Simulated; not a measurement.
WH$_{7}$O$_{2}$F: several calculations on one system

**1. Relaxation**

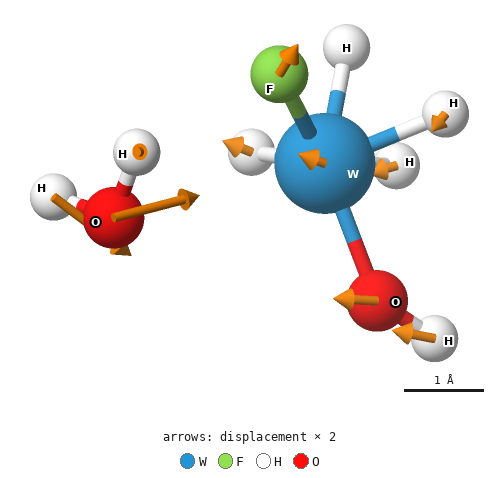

This is a relaxation of WH7O2F. The starting structure is drawn; orange arrows show the displacements, 2 times their true length. The two geometries are superimposed by the best rigid fit.

A ball-and-stick model, seen at a tilt.

The run was meant to prepare an end point of a later path (reaction) calculation, from a guessed geometry; whether the relaxed structure still is that end point isn't judged here.

The calculation used RKS CAM-B3LYP/def2-SVP. (no spin polarisation; force threshold 0.03 eV/Å; at most 50 steps)

Question: What happened in the run?

Answer: Over 10 geometry steps the energy falls by 13.2 kcal/mol. Largest force component: 0.86 eV/Å at the start, 0.018 eV/Å at the end. An H atom moves most after the best rigid fit: 0.66 Å. Largest moves by element: H 0.66 Å, O 0.65 Å, F 0.26 Å, W 0.20 Å. Near-neighbour distances that change, for instance: O–W 3.120 → 2.302 Å, H–W 3.589 → 2.967 Å, H–W 3.035 → 2.743 Å, F–W 1.881 → 1.923 Å. New bonds form, among them: O–W (3.12 → 2.30 Å). Bond angles that change, for instance: W–O–H 135.2° → 129.1°, F–W–H 113.0° → 117.8°, H–O–H 104.5° → 108.9°. The run took 20 s on 4 threads of Intel(R) Xeon(R) CPU @ 2.60GHz (Ice Lake), on a shared host, peak memory 0.29 GiB.

**2. Relaxation**

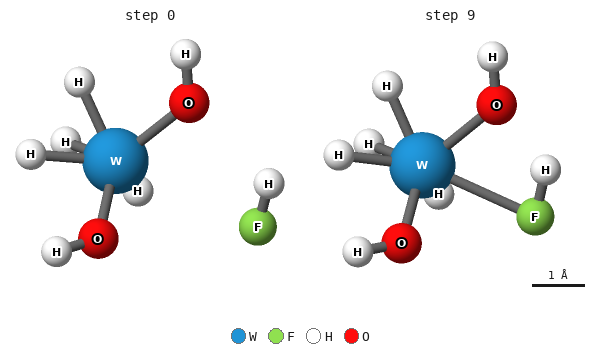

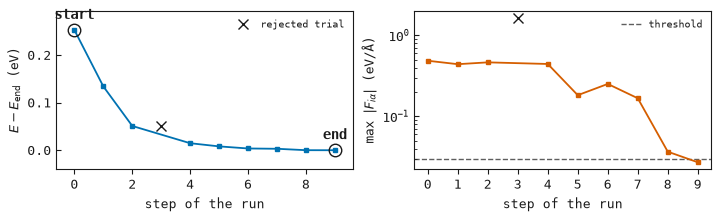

First and last geometry of a relaxation of WH₇O₂F, with the history of the run. Style: ball-and-stick. Shown at a tilt.

The run was meant to prepare an end point of a later path (reaction) calculation, from a guessed geometry; whether the relaxed structure still is that end point isn't judged here.

The calculation used RKS CAM-B3LYP/def2-SVP. (no spin polarisation; force threshold 0.03 eV/Å; at most 50 steps)

Q: Read the history and describe the run.

A: It converged. Over 8 accepted moves (9 points after the start) the energy falls by 0.253 eV. The largest force component goes from 0.49 to 0.027 eV/Å. The line search rejected the trial step at point 3 of the run, counted from 0. The atom that moves furthest after the best rigid fit is an H atom (0.52 Å). Largest moves by element: H 0.52 Å, F 0.48 Å, W 0.16 Å, O 0.15 Å. Some distances before and after: F–W 3.044 → 2.417 Å, H–W 3.053 → 2.450 Å, F–H 0.927 → 0.966 Å, O–W 1.927 → 1.957 Å. New bonds form, among them: F–W (3.04 → 2.42 Å). Bond angles that change, for instance: W–O–H 129.1° → 125.0°, H–W–O 129.0° → 125.0°, O–W–O 114.0° → 117.0°.

Limits of the set-up: the start holds two separate molecules, 2.2 Å apart at their closest, whose relative position is a soft coordinate and is computed without a dispersion correction.

**3. Path**

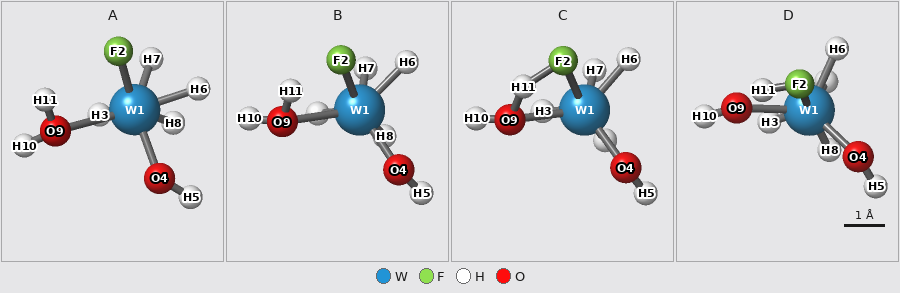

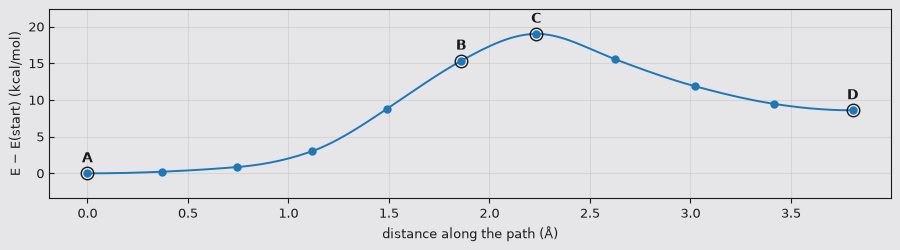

NEB run on WH7O2F. Images are numbered from 0 (start) to 10 (end). Frames A to D are images 0, 5, 6, 10. The picture is a ball-and-stick view, seen from a free direction.

Theory: RKS CAM-B3LYP/def2-SVP. Set-up: 9 movable images; climbing image; force threshold 0.05 eV/Å; iteration limit 60; starting path through a guess of the saddle point.

### What happens along the path, and what is the barrier?

The highest point, image 6, lies 19.0 kcal/mol above the start and 10.4 kcal/mol above the end; the end is at +8.6 kcal/mol relative to the start. A hydrogen atom shifts from one atom to another. Breaking: O9–H11 (0.97 → 1.15 at the top → 1.58 Å). Forming: F2–H11 (2.24 → 1.20 at the top → 0.97 Å). The band converged in 15 iterations. The largest component of the band force went from 11 to 0.04 eV/Å. The climbing image converged on the top of the path. Its vibrational analysis gives 3 imaginary modes over 30i cm⁻¹, so it isn't confirmed as a transition state.
